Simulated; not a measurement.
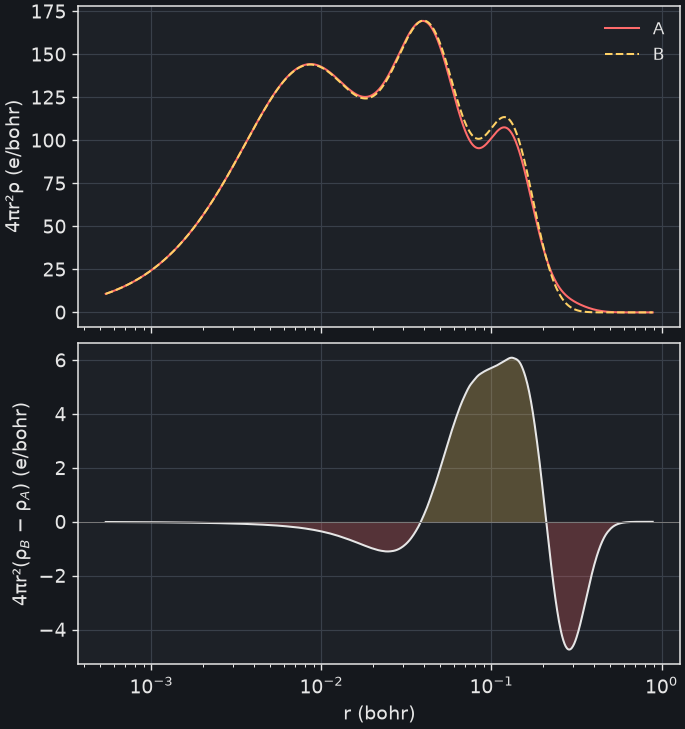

The neptunium ion Np⁷⁰⁺ was computed in two configurations: [Ar] 3d4 4p1 (open shells shared over both j by 2j + 1); [Ar] 3d5 (open shells shared over both j by 2j + 1). Level of theory: Dirac Kohn-Sham, PBE, spin-unpolarised, spherical densities, point nucleus. Computed with the in-house radial solver.

The plot shows both radial densities and the radial density of run B less that of run A; on the logarithmic r axis, areas aren't charges.

Which run is A and which is B? Where does the charge move?

Answer. A is [Ar] 3d4 4p1 (open shells shared over both j by 2j + 1); B is [Ar] 3d5 (open shells shared over both j by 2j + 1). B holds 0.74 electrons more than A where the difference is positive (most at r = 0.13 bohr) and 0.74 electrons fewer where it is negative (most at r = 0.29 bohr), with no net change. The energy of B less that of A is −3565 eV.

Time and hardware: of two timed runs behind this, the shorter took 0.1 s of wall time and the longer 0.11 s, on one thread (processor not recorded).
